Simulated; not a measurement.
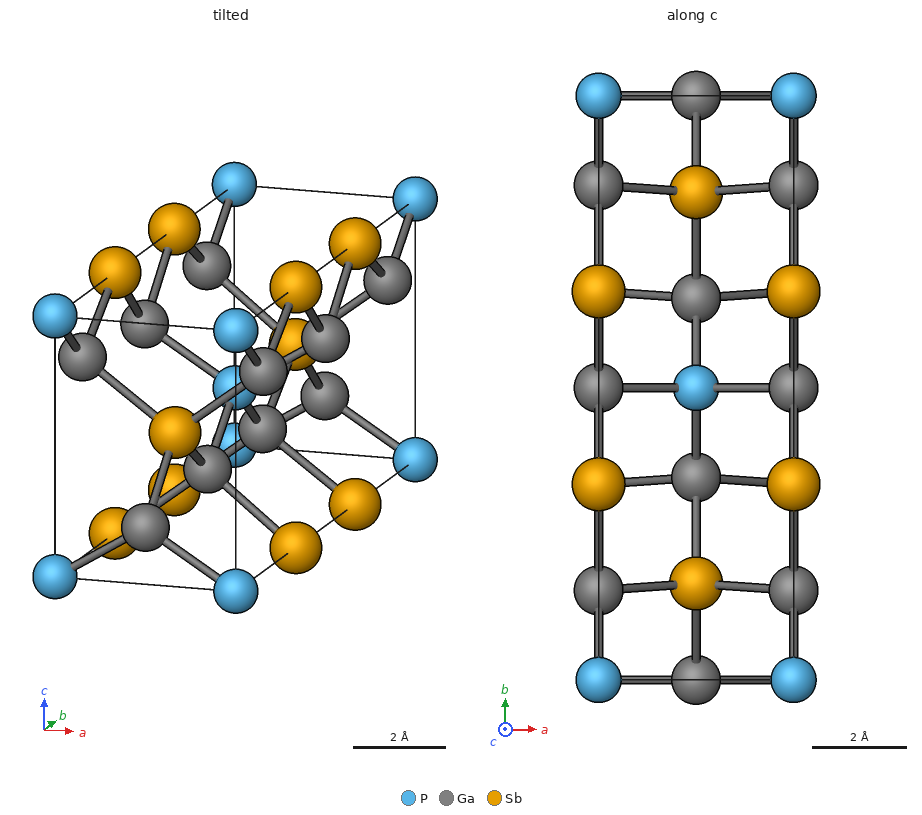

This ball-and-stick model is shown slightly off an axis and along the c axis. One conventional unit cell is outlined, and atoms on its boundary appear in each equivalent place.

Ga3Sb2P, space group Imm2 (No. 44), a = 4.177 Å, b = 12.516 Å, c = 5.893 Å, α = 90.00°, β = 90.00°, γ = 90.00°. It goes back to a structure type filled with these elements by a generator (whether the compound takes this form wasn't checked). Earlier steps of the study, as a rule a relaxation of our own, may have changed the cell and positions, so they can lie some per cent off the listed ones. It was the input of a calculation with the program.

This one geometry was computed with an electronic-structure code (DFT, plane waves, PAW) at four levels of theory: PBE, HSE06, PBE with spin-orbit coupling and r2SCAN. It was relaxed beforehand with r2SCAN.

> Which level gives the highest pressure at this volume, and what does that say about its equilibrium volume?

Highest: PBE (2.1 GPa) and PBE with spin-orbit coupling (2.1 GPa), which points to the largest equilibrium volume. Lowest, with the smallest volume: HSE06 (0.3 GPa) and r2SCAN (0.0 GPa). Levels within 0.5 GPa of each other can't be told apart.

> How does the band gap change with the level of theory?

PBE with spin-orbit coupling: a gap of 0.05 eV, direct; PBE: a gap of 0.13 eV, direct; r2SCAN: a gap of 0.52 eV, direct; HSE06: a gap of 0.89 eV, direct.

> Collect the results in a table.

| level | cutoff (eV) | k-mesh of the run's cell | gap (eV) | pressure (GPa) |
| --- | --- | --- | --- | --- |
| PBE | 420 | 8×8×8 | 0.13 | 2.1 |
| HSE06 | 420 | 4×4×4 | 0.89 | 0.3 |
| PBE with spin-orbit coupling | 420 | 8×8×8 | 0.05 | 2.1 |
| r2SCAN | 500 | 8×8×8 | 0.52 | 0.0 |

Gaps are taken on the k-mesh, the band path or extra points of each run.

Timing: 4 timed runs behind this (inputs of 6 atoms) took 35 s to 3.5 min of wall time each, on 4 threads of Arm Neoverse V1. Of these: PBE band structure, 35 s; r2SCAN single point, 43 s; HSE06 single point, 3.5 min. Launch command: `dft run input.yaml --threads 4 --pin off --max-ram 6451MiB --backend cpu --events-out ev --progress --plain --runs-dir out`. This isn't a like-for-like benchmark. The hosts were shared, and the program was a development build.
